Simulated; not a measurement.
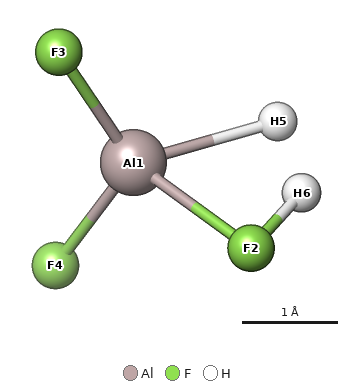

**Figure 1.** The structure as given in the input (ball-and-stick view, seen at a tilt; atoms are numbered from 1 in the order of the input). Sticks mark near contacts.

**AlH2F3: molecular dynamics (part 1 of 3)**

- system: AlH2F3
- method: RKS PBE0-D4/def2-SVP

It belongs to a series of runs on one base structure; here: dynamics from the highest image of the converged band. Figures and captions count atoms from 1; the log counts them from 0 in places.

### What the program printed
```
Engine: dft, x86_64-unknown-linux-gnu
Functional definition: PBE0
  parameter a = 0.25
  parameter kappa = 0.804
  parameter beta = 0.06672455060314922
  exchange = (1 - a)*pbe_x(kappa = kappa, mu = beta*pi^2/3) + a*exact_x
  correlation = pbe_c(beta = beta)
689 factors; integrals over basis functions are off by at most 3.8e-4 eV
mean field evaluation 1: about -14760.7359 eV, gradient 5.0e1 eV
mean field evaluation 2: about -14755.3857 eV, gradient 7.9e1 eV
mean field evaluation 4: about -14764.6155 eV, gradient 1.7e0 eV
mean field evaluation 8: about -14764.6399 eV, gradient 2.2e-2 eV
mean field -14764.63988170 eV, -542.5905078202 hartree, gradient 5.6e-6 eV, S^2 0.000000; 0 other end points of the search recorded, 0 dependent functions left out
the calculation of the forces begins
reference -14764.63991088 eV, -542.5905088925 hartree; 21, 21 occupied and 49, 49 virtual orbitals, 689 factors
md step     0: t =     0.00 fs  T =   100.0 K  F+E_penalty+E_count = -14764.69998138 eV  E_kin = 0.051704 eV  conserved = -14764.64827738 eV  (24 SCF iters)
these checks for a lower state are left out or cut short: starts, cluster_reference, orbital_swaps, neighbouring_geometries, increment
689 factors; integrals over basis functions are off by at most 3.7e-4 eV
mean field evaluation 16: about -14764.6187 eV, gradient 3.8e-1 eV
mean field -14764.63924727 eV, -542.5904845054 hartree, gradient 7.1e-6 eV, S^2 0.000000; 0 other end points of the search recorded, 0 dependent functions left out
the calculation of the forces begins
reference -14764.63927645 eV, -542.5904855778 hartree; 21, 21 occupied and 49, 49 virtual orbitals, 689 factors
md step     1: t =     0.50 fs  T =    98.8 K  F+E_penalty+E_count = -14764.69937886 eV  E_kin = 0.051102 eV  conserved = -14764.64827663 eV  (22 SCF iters)
[... from here on the SCF iterations and repeated set-up lines of each step are left out, up to the last step ...]
md step     2: t =     1.00 fs  T =    95.7 K  F+E_penalty+E_count = -14764.69777145 eV  E_kin = 0.049500 eV  conserved = -14764.64827134 eV  (22 SCF iters)
md step     3: t =     1.50 fs  T =    90.9 K  F+E_penalty+E_count = -14764.69524842 eV  E_kin = 0.046987 eV  conserved = -14764.64826181 eV  (22 SCF iters)
md step     4: t =     2.00 fs  T =    84.6 K  F+E_penalty+E_count = -14764.69196608 eV  E_kin = 0.043717 eV  conserved = -14764.64824874 eV  (21 SCF iters)
md step     5: t =     2.50 fs  T =    77.2 K  F+E_penalty+E_count = -14764.68813634 eV  E_kin = 0.039903 eV  conserved = -14764.64823313 eV  (22 SCF iters)
md step     6: t =     3.00 fs  T =    69.2 K  F+E_penalty+E_count = -14764.68400978 eV  E_kin = 0.035793 eV  conserved = -14764.64821647 eV  (22 SCF iters)
md step     7: t =     3.50 fs  T =    61.2 K  F+E_penalty+E_count = -14764.67985380 eV  E_kin = 0.031654 eV  conserved = -14764.64820017 eV  (21 SCF iters)
md step     8: t =     4.00 fs  T =    53.7 K  F+E_penalty+E_count = -14764.67592923 eV  E_kin = 0.027744 eV  conserved = -14764.64818571 eV  (20 SCF iters)
md step     9: t =     4.50 fs  T =    47.0 K  F+E_penalty+E_count = -14764.67246711 eV  E_kin = 0.024293 eV  conserved = -14764.64817435 eV  (21 SCF iters)
md step    10: t =     5.00 fs  T =    41.5 K  F+E_penalty+E_count = -14764.66964893 eV  E_kin = 0.021482 eV  conserved = -14764.64816698 eV  (21 SCF iters)
md step    11: t =     5.50 fs  T =    37.6 K  F+E_penalty+E_count = -14764.66759250 eV  E_kin = 0.019428 eV  conserved = -14764.64816402 eV  (21 SCF iters)
md step    12: t =     6.00 fs  T =    35.2 K  F+E_penalty+E_count = -14764.66634533 eV  E_kin = 0.018180 eV  conserved = -14764.64816539 eV  (21 SCF iters)
md step    13: t =     6.50 fs  T =    34.3 K  F+E_penalty+E_count = -14764.66588593 eV  E_kin = 0.017715 eV  conserved = -14764.64817052 eV  (22 SCF iters)
md step    14: t =     7.00 fs  T =    34.7 K  F+E_penalty+E_count = -14764.66613266 eV  E_kin = 0.017954 eV  conserved = -14764.64817850 eV  (20 SCF iters)
md step    15: t =     7.50 fs  T =    36.3 K  F+E_penalty+E_count = -14764.66695823 eV  E_kin = 0.018770 eV  conserved = -14764.64818817 eV  (20 SCF iters)
md step    16: t =     8.00 fs  T =    38.7 K  F+E_penalty+E_count = -14764.66820780 eV  E_kin = 0.020009 eV  conserved = -14764.64819839 eV  (20 SCF iters)
md step    17: t =     8.50 fs  T =    41.6 K  F+E_penalty+E_count = -14764.66971765 eV  E_kin = 0.021510 eV  conserved = -14764.64820796 eV  (21 SCF iters)
md step    18: t =     9.00 fs  T =    44.7 K  F+E_penalty+E_count = -14764.67133283 eV  E_kin = 0.023117 eV  conserved = -14764.64821607 eV  (22 SCF iters)
md step    19: t =     9.50 fs  T =    47.8 K  F+E_penalty+E_count = -14764.67292084 eV  E_kin = 0.024699 eV  conserved = -14764.64822214 eV  (22 SCF iters)
md step    20: t =    10.00 fs  T =    50.6 K  F+E_penalty+E_count = -14764.67438101 eV  E_kin = 0.026155 eV  conserved = -14764.64822591 eV  (23 SCF iters)
md step    21: t =    10.50 fs  T =    53.0 K  F+E_penalty+E_count = -14764.67564900 eV  E_kin = 0.027422 eV  conserved = -14764.64822741 eV  (23 SCF iters)
md step    22: t =    11.00 fs  T =    55.1 K  F+E_penalty+E_count = -14764.67669657 eV  E_kin = 0.028470 eV  conserved = -14764.64822690 eV  (23 SCF iters)
md step    23: t =    11.50 fs  T =    56.7 K  F+E_penalty+E_count = -14764.67752767 eV  E_kin = 0.029303 eV  conserved = -14764.64822482 eV  (23 SCF iters)
md step    24: t =    12.00 fs  T =    57.9 K  F+E_penalty+E_count = -14764.67817163 eV  E_kin = 0.029950 eV  conserved = -14764.64822169 eV  (22 SCF iters)
md step    25: t =    12.50 fs  T =    58.9 K  F+E_penalty+E_count = -14764.67867483 eV  E_kin = 0.030457 eV  conserved = -14764.64821808 eV  (23 SCF iters)
md step    26: t =    13.00 fs  T =    59.7 K  F+E_penalty+E_count = -14764.67909188 eV  E_kin = 0.030877 eV  conserved = -14764.64821453 eV  (22 SCF iters)
md step    27: t =    13.50 fs  T =    60.5 K  F+E_penalty+E_count = -14764.67947713 eV  E_kin = 0.031266 eV  conserved = -14764.64821146 eV  (22 SCF iters)
md step    28: t =    14.00 fs  T =    61.2 K  F+E_penalty+E_count = -14764.67987754 eV  E_kin = 0.031668 eV  conserved = -14764.64820923 eV  (22 SCF iters)
md step    29: t =    14.50 fs  T =    62.1 K  F+E_penalty+E_count = -14764.68032728 eV  E_kin = 0.032119 eV  conserved = -14764.64820803 eV  (21 SCF iters)
md step    30: t =    15.00 fs  T =    63.1 K  F+E_penalty+E_count = -14764.68084443 eV  E_kin = 0.032636 eV  conserved = -14764.64820793 eV  (21 SCF iters)
md step    31: t =    15.50 fs  T =    64.3 K  F+E_penalty+E_count = -14764.68143010 eV  E_kin = 0.033221 eV  conserved = -14764.64820884 eV  (21 SCF iters)
md step    32: t =    16.00 fs  T =    65.5 K  F+E_penalty+E_count = -14764.68206994 eV  E_kin = 0.033859 eV  conserved = -14764.64821054 eV  (21 SCF iters)
md step    33: t =    16.50 fs  T =    66.8 K  F+E_penalty+E_count = -14764.68273790 eV  E_kin = 0.034525 eV  conserved = -14764.64821267 eV  (22 SCF iters)
md step    34: t =    17.00 fs  T =    68.1 K  F+E_penalty+E_count = -14764.68340199 eV  E_kin = 0.035187 eV  conserved = -14764.64821479 eV  (22 SCF iters)
md step    35: t =    17.50 fs  T =    69.3 K  F+E_penalty+E_count = -14764.68403168 eV  E_kin = 0.035815 eV  conserved = -14764.64821639 eV  (22 SCF iters)
md step    36: t =    18.00 fs  T =    70.4 K  F+E_penalty+E_count = -14764.68460642 eV  E_kin = 0.036390 eV  conserved = -14764.64821692 eV  (22 SCF iters)
md step    37: t =    18.50 fs  T =    71.4 K  F+E_penalty+E_count = -14764.68512450 eV  E_kin = 0.036909 eV  conserved = -14764.64821586 eV  (22 SCF iters)
md step    38: t =    19.00 fs  T =    72.3 K  F+E_penalty+E_count = -14764.68561162 eV  E_kin = 0.037399 eV  conserved = -14764.64821277 eV  (23 SCF iters)
md step    39: t =    19.50 fs  T =    73.3 K  F+E_penalty+E_count = -14764.68612847 eV  E_kin = 0.037921 eV  conserved = -14764.64820747 eV  (23 SCF iters)
md step    40: t =    20.00 fs  T =    74.6 K  F+E_penalty+E_count = -14764.68677540 eV  E_kin = 0.038576 eV  conserved = -14764.64819947 eV  (22 SCF iters)
md step    41: t =    20.50 fs  T =    76.4 K  F+E_penalty+E_count = -14764.68769604 eV  E_kin = 0.039507 eV  conserved = -14764.64818896 eV  (22 SCF iters)
md step    42: t =    21.00 fs  T =    79.1 K  F+E_penalty+E_count = -14764.68907614 eV  E_kin = 0.040900 eV  conserved = -14764.64817659 eV  (28 SCF iters)
md step    43: t =    21.50 fs  T =    83.1 K  F+E_penalty+E_count = -14764.69113763 eV  E_kin = 0.042976 eV  conserved = -14764.64816212 eV  (24 SCF iters)
md step    44: t =    22.00 fs  T =    88.9 K  F+E_penalty+E_count = -14764.69413226 eV  E_kin = 0.045986 eV  conserved = -14764.64814666 eV  (27 SCF iters)
md step    45: t =    22.50 fs  T =    97.1 K  F+E_penalty+E_count = -14764.69832787 eV  E_kin = 0.050197 eV  conserved = -14764.64813109 eV  (28 SCF iters)
md step    46: t =    23.00 fs  T =   108.1 K  F+E_penalty+E_count = -14764.70399373 eV  E_kin = 0.055877 eV  conserved = -14764.64811640 eV  (28 SCF iters)
md step    47: t =    23.50 fs  T =   122.4 K  F+E_penalty+E_count = -14764.71138414 eV  E_kin = 0.063281 eV  conserved = -14764.64810354 eV  (28 SCF iters)
md step    48: t =    24.00 fs  T =   140.5 K  F+E_penalty+E_count = -14764.72072264 eV  E_kin = 0.072629 eV  conserved = -14764.64809329 eV  (28 SCF iters)
md step    49: t =    24.50 fs  T =   162.7 K  F+E_penalty+E_count = -14764.73218920 eV  E_kin = 0.084103 eV  conserved = -14764.64808609 eV  (29 SCF iters)
md step    50: t =    25.00 fs  T =   189.2 K  F+E_penalty+E_count = -14764.74591307 eV  E_kin = 0.097831 eV  conserved = -14764.64808191 eV  (28 SCF iters)
md step    51: t =    25.50 fs  T =   220.3 K  F+E_penalty+E_count = -14764.76197301 eV  E_kin = 0.113893 eV  conserved = -14764.64808027 eV  (27 SCF iters)
md step    52: t =    26.00 fs  T =   255.9 K  F+E_penalty+E_count = -14764.78040523 eV  E_kin = 0.132325 eV  conserved = -14764.64808033 eV  (27 SCF iters)
md step    53: t =    26.50 fs  T =   296.2 K  F+E_penalty+E_count = -14764.80121715 eV  E_kin = 0.153136 eV  conserved = -14764.64808086 eV  (27 SCF iters)
md step    54: t =    27.00 fs  T =   341.0 K  F+E_penalty+E_count = -14764.82440483 eV  E_kin = 0.176323 eV  conserved = -14764.64808181 eV  (28 SCF iters)
md step    55: t =    27.50 fs  T =   390.5 K  F+E_penalty+E_count = -14764.84996390 eV  E_kin = 0.201881 eV  conserved = -14764.64808283 eV  (28 SCF iters)
md step    56: t =    28.00 fs  T =   444.5 K  F+E_penalty+E_count = -14764.87789448 eV  E_kin = 0.229810 eV  conserved = -14764.64808484 eV  (27 SCF iters)
md step    57: t =    28.50 fs  T =   503.1 K  F+E_penalty+E_count = -14764.90818975 eV  E_kin = 0.260100 eV  conserved = -14764.64808992 eV  (27 SCF iters)
md step    58: t =    29.00 fs  T =   566.1 K  F+E_penalty+E_count = -14764.94080779 eV  E_kin = 0.292707 eV  conserved = -14764.64810094 eV  (28 SCF iters, 3 dispersion substeps)
md step    59: t =    29.50 fs  T =   633.4 K  F+E_penalty+E_count = -14764.97562994 eV  E_kin = 0.327509 eV  conserved = -14764.64812104 eV  (27 SCF iters, 3 dispersion substeps)
md step    60: t =    30.00 fs  T =   704.5 K  F+E_penalty+E_count = -14765.01241753 eV  E_kin = 0.364265 eV  conserved = -14764.64815206 eV  (26 SCF iters, 3 dispersion substeps)
md step    61: t =    30.50 fs  T =   778.7 K  F+E_penalty+E_count = -14765.05078816 eV  E_kin = 0.402595 eV  conserved = -14764.64819282 eV  (25 SCF iters, 3 dispersion substeps)
md step    62: t =    31.00 fs  T =   854.9 K  F+E_penalty+E_count = -14765.09023629 eV  E_kin = 0.441998 eV  conserved = -14764.64823798 eV  (26 SCF iters, 3 dispersion substeps)
md step    63: t =    31.50 fs  T =   932.1 K  F+E_penalty+E_count = -14765.13021414 eV  E_kin = 0.481936 eV  conserved = -14764.64827830 eV  (27 SCF iters, 3 dispersion substeps)
md step    64: t =    32.00 fs  T =  1009.5 K  F+E_penalty+E_count = -14765.17026143 eV  E_kin = 0.521957 eV  conserved = -14764.64830474 eV  (27 SCF iters, 3 dispersion substeps)
md step    65: t =    32.50 fs  T =  1086.6 K  F+E_penalty+E_count = -14765.21012438 eV  E_kin = 0.561810 eV  conserved = -14764.64831450 eV  (27 SCF iters, 3 dispersion substeps)
md step    66: t =    33.00 fs  T =  1163.3 K  F+E_penalty+E_count = -14765.24977357 eV  E_kin = 0.601457 eV  conserved = -14764.64831616 eV  (28 SCF iters, 3 dispersion substeps)
md step    67: t =    33.50 fs  T =  1239.6 K  F+E_penalty+E_count = -14765.28925745 eV  E_kin = 0.640931 eV  conserved = -14764.64832692 eV  (27 SCF iters, 3 dispersion substeps)
md step    68: t =    34.00 fs  T =  1315.3 K  F+E_penalty+E_count = -14765.32844003 eV  E_kin = 0.680078 eV  conserved = -14764.64836171 eV  (28 SCF iters, 3 dispersion substeps)
md step    69: t =    34.50 fs  T =  1389.4 K  F+E_penalty+E_count = -14765.36678728 eV  E_kin = 0.718367 eV  conserved = -14764.64842021 eV  (27 SCF iters, 3 dispersion substeps)
md step    70: t =    35.00 fs  T =  1460.0 K  F+E_penalty+E_count = -14765.40338286 eV  E_kin = 0.754897 eV  conserved = -14764.64848540 eV  (27 SCF iters, 3 dispersion substeps)
md step    71: t =    35.50 fs  T =  1525.4 K  F+E_penalty+E_count = -14765.43720396 eV  E_kin = 0.788671 eV  conserved = -14764.64853336 eV  (26 SCF iters, 3 dispersion substeps)
md step    72: t =    36.00 fs  T =  1583.9 K  F+E_penalty+E_count = -14765.46750155 eV  E_kin = 0.818954 eV  conserved = -14764.64854755 eV  (27 SCF iters, 3 dispersion substeps)
md step    73: t =    36.50 fs  T =  1635.3 K  F+E_penalty+E_count = -14765.49405610 eV  E_kin = 0.845526 eV  conserved = -14764.64853035 eV  (27 SCF iters, 3 dispersion substeps)
md step    74: t =    37.00 fs  T =  1680.1 K  F+E_penalty+E_count = -14765.51715934 eV  E_kin = 0.868661 eV  conserved = -14764.64849855 eV  (27 SCF iters, 3 dispersion substeps)
md step    75: t =    37.50 fs  T =  1719.2 K  F+E_penalty+E_count = -14765.53735007 eV  E_kin = 0.888876 eV  conserved = -14764.64847452 eV  (27 SCF iters, 3 dispersion substeps)
md step    76: t =    38.00 fs  T =  1753.4 K  F+E_penalty+E_count = -14765.55503494 eV  E_kin = 0.906560 eV  conserved = -14764.64847480 eV  (28 SCF iters, 3 dispersion substeps)
md step    77: t =    38.50 fs  T =  1782.6 K  F+E_penalty+E_count = -14765.57017879 eV  E_kin = 0.921676 eV  conserved = -14764.64850255 eV  (27 SCF iters, 3 dispersion substeps)
md step    78: t =    39.00 fs  T =  1805.9 K  F+E_penalty+E_count = -14765.58224431 eV  E_kin = 0.933700 eV  conserved = -14764.64854428 eV  (27 SCF iters, 3 dispersion substeps)
md step    79: t =    39.50 fs  T =  1821.7 K  F+E_penalty+E_count = -14765.59045758 eV  E_kin = 0.941882 eV  conserved = -14764.64857522 eV  (27 SCF iters, 3 dispersion substeps)
md step    80: t =    40.00 fs  T =  1829.0 K  F+E_penalty+E_count = -14765.59425966 eV  E_kin = 0.945688 eV  conserved = -14764.64857152 eV  (24 SCF iters, 3 dispersion substeps)
md step    81: t =    40.50 fs  T =  1828.0 K  F+E_penalty+E_count = -14765.59368497 eV  E_kin = 0.945160 eV  conserved = -14764.64852531 eV  (27 SCF iters, 3 dispersion substeps)
md step    82: t =    41.00 fs  T =  1820.0 K  F+E_penalty+E_count = -14765.58944873 eV  E_kin = 0.940995 eV  conserved = -14764.64845337 eV  (26 SCF iters, 3 dispersion substeps)
md step    83: t =    41.50 fs  T =  1807.0 K  F+E_penalty+E_count = -14765.58265941 eV  E_kin = 0.934269 eV  conserved = -14764.64838992 eV  (27 SCF iters, 3 dispersion substeps)
md step    84: t =    42.00 fs  T =  1790.8 K  F+E_penalty+E_count = -14765.57429455 eV  E_kin = 0.925932 eV  conserved = -14764.64836234 eV  (27 SCF iters, 3 dispersion substeps)
md step    85: t =    42.50 fs  T =  1772.4 K  F+E_penalty+E_count = -14765.56479355 eV  E_kin = 0.916424 eV  conserved = -14764.64836958 eV  (26 SCF iters, 3 dispersion substeps)
md step    86: t =    43.00 fs  T =  1751.7 K  F+E_penalty+E_count = -14765.55407695 eV  E_kin = 0.905694 eV  conserved = -14764.64838317 eV  (28 SCF iters, 3 dispersion substeps)
md step    87: t =    43.50 fs  T =  1728.3 K  F+E_penalty+E_count = -14765.54197314 eV  E_kin = 0.893603 eV  conserved = -14764.64837014 eV  (28 SCF iters, 3 dispersion substeps)
md step    88: t =    44.00 fs  T =  1702.8 K  F+E_penalty+E_count = -14765.52871387 eV  E_kin = 0.880397 eV  conserved = -14764.64831682 eV  (28 SCF iters, 3 dispersion substeps)
md step    89: t =    44.50 fs  T =  1676.7 K  F+E_penalty+E_count = -14765.51514305 eV  E_kin = 0.866908 eV  conserved = -14764.64823537 eV  (28 SCF iters, 3 dispersion substeps)
md step    90: t =    45.00 fs  T =  1652.4 K  F+E_penalty+E_count = -14765.50253231 eV  E_kin = 0.854379 eV  conserved = -14764.64815349 eV  (27 SCF iters, 3 dispersion substeps)
md step    91: t =    45.50 fs  T =  1632.5 K  F+E_penalty+E_count = -14765.49215311 eV  E_kin = 0.844055 eV  conserved = -14764.64809856 eV  (27 SCF iters, 3 dispersion substeps)
md step    92: t =    46.00 fs  T =  1618.4 K  F+E_penalty+E_count = -14765.48485107 eV  E_kin = 0.836766 eV  conserved = -14764.64808510 eV  (27 SCF iters, 3 dispersion substeps)
md step    93: t =    46.50 fs  T =  1610.5 K  F+E_penalty+E_count = -14765.48081841 eV  E_kin = 0.832709 eV  conserved = -14764.64810930 eV  (28 SCF iters, 3 dispersion substeps)
md step    94: t =    47.00 fs  T =  1608.2 K  F+E_penalty+E_count = -14765.47965417 eV  E_kin = 0.831504 eV  conserved = -14764.64815050 eV  (27 SCF iters, 3 dispersion substeps)
md step    95: t =    47.50 fs  T =  1610.1 K  F+E_penalty+E_count = -14765.48068788 eV  E_kin = 0.832508 eV  conserved = -14764.64818020 eV  (28 SCF iters, 3 dispersion substeps)
md step    96: t =    48.00 fs  T =  1615.4 K  F+E_penalty+E_count = -14765.48342019 eV  E_kin = 0.835242 eV  conserved = -14764.64817832 eV  (28 SCF iters, 3 dispersion substeps)
md step    97: t =    48.50 fs  T =  1624.0 K  F+E_penalty+E_count = -14765.48782978 eV  E_kin = 0.839681 eV  conserved = -14764.64814839 eV  (27 SCF iters, 3 dispersion substeps)
md step    98: t =    49.00 fs  T =  1636.6 K  F+E_penalty+E_count = -14765.49431481 eV  E_kin = 0.846195 eV  conserved = -14764.64811982 eV  (23 SCF iters, 3 dispersion substeps)
md step    99: t =    49.50 fs  T =  1653.9 K  F+E_penalty+E_count = -14765.50324941 eV  E_kin = 0.855120 eV  conserved = -14764.64812928 eV  (26 SCF iters, 3 dispersion substeps)
md step   100: t =    50.00 fs  T =  1675.4 K  F+E_penalty+E_count = -14765.51444852 eV  E_kin = 0.866259 eV  conserved = -14764.64818941 eV  (27 SCF iters, 3 dispersion substeps)
md step   101: t =    50.50 fs  T =  1699.5 K  F+E_penalty+E_count = -14765.52697778 eV  E_kin = 0.878699 eV  conserved = -14764.64827871 eV  (27 SCF iters, 3 dispersion substeps)
md step   102: t =    51.00 fs  T =  1723.5 K  F+E_penalty+E_count = -14765.53948058 eV  E_kin = 0.891125 eV  conserved = -14764.64835546 eV  (27 SCF iters, 3 dispersion substeps)
md step   103: t =    51.50 fs  T =  1745.3 K  F+E_penalty+E_count = -14765.55078918 eV  E_kin = 0.902399 eV  conserved = -14764.64839048 eV  (28 SCF iters, 3 dispersion substeps)
md step   104: t =    52.00 fs  T =  1763.9 K  F+E_penalty+E_count = -14765.56037001 eV  E_kin = 0.911988 eV  conserved = -14764.64838196 eV  (26 SCF iters, 3 dispersion substeps)
md step   105: t =    52.50 fs  T =  1779.4 K  F+E_penalty+E_count = -14765.56835199 eV  E_kin = 0.920000 eV  conserved = -14764.64835205 eV  (27 SCF iters, 3 dispersion substeps)
md step   106: t =    53.00 fs  T =  1792.6 K  F+E_penalty+E_count = -14765.57519090 eV  E_kin = 0.926861 eV  conserved = -14764.64832944 eV  (28 SCF iters, 3 dispersion substeps)
md step   107: t =    53.50 fs  T =  1804.3 K  F+E_penalty+E_count = -14765.58122247 eV  E_kin = 0.932888 eV  conserved = -14764.64833407 eV  (27 SCF iters, 3 dispersion substeps)
md step   108: t =    54.00 fs  T =  1814.1 K  F+E_penalty+E_count = -14765.58634955 eV  E_kin = 0.937981 eV  conserved = -14764.64836824 eV  (27 SCF iters, 3 dispersion substeps)
md step   109: t =    54.50 fs  T =  1821.1 K  F+E_penalty+E_count = -14765.59000775 eV  E_kin = 0.941592 eV  conserved = -14764.64841547 eV  (26 SCF iters, 3 dispersion substeps)
md step   110: t =    55.00 fs  T =  1823.8 K  F+E_penalty+E_count = -14765.59142708 eV  E_kin = 0.942980 eV  conserved = -14764.64844713 eV  (27 SCF iters, 3 dispersion substeps)
md step   111: t =    55.50 fs  T =  1821.2 K  F+E_penalty+E_count = -14765.59007673 eV  E_kin = 0.941639 eV  conserved = -14764.64843795 eV  (27 SCF iters, 3 dispersion substeps)
```

The PBE0-D4/def2-SVP dynamics run behind this (6 atoms in its input) took 2.4 min (wall time) on one thread of AMD EPYC 9R45 (Zen 5), with a peak memory of 0.15 GiB. The command was `dft run input.yaml --threads 1 --pin off --max-ram 2048MiB --backend cpu --events-out ev --progress --plain --runs-dir out`. The host was shared, so the time is rough. The program was a development build.
